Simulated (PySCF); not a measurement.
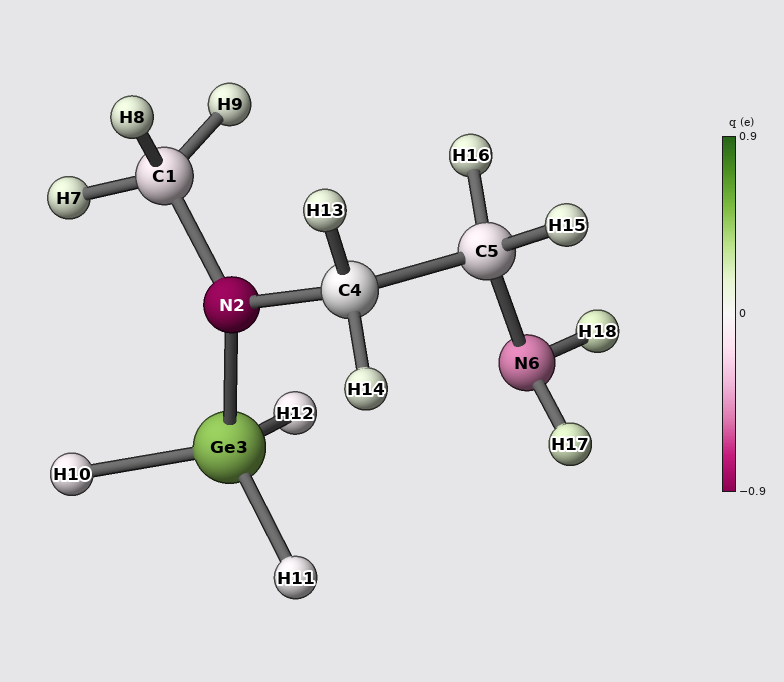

Atoms are coloured by their Mulliken charges. Computed geometry: PBE0-D3(BJ)/def2-SVP optimisation. No frequency run is at hand to confirm it as a minimum. Properties computed with PBE0/pcSseg-1 in acetonitrile (IEF-PCM) (PySCF 2.14.0).

List the Mulliken charges.

| atom | value (e) |
| --- | --- |
| C1 | −0.09 |
| N2 | −0.86 |
| Ge3 | 0.46 |
| C4 | −0.01 |
| C5 | −0.07 |
| N6 | −0.49 |
| H7 | 0.12 |
| H8 | 0.11 |
| H9 | 0.10 |
| H10 | −0.06 |
| H11 | −0.03 |
| H12 | −0.05 |
| H13 | 0.12 |
| H14 | 0.12 |
| H15 | 0.11 |
| H16 | 0.12 |
| H17 | 0.19 |
| H18 | 0.19 |

Mulliken values depend strongly on the basis set and can even reverse the polarity of a bond.

Cost: the PBE0/pcSseg-1 NMR shielding run behind this (18 atoms in its input) took 50 s of wall time on one thread (processor not recorded).
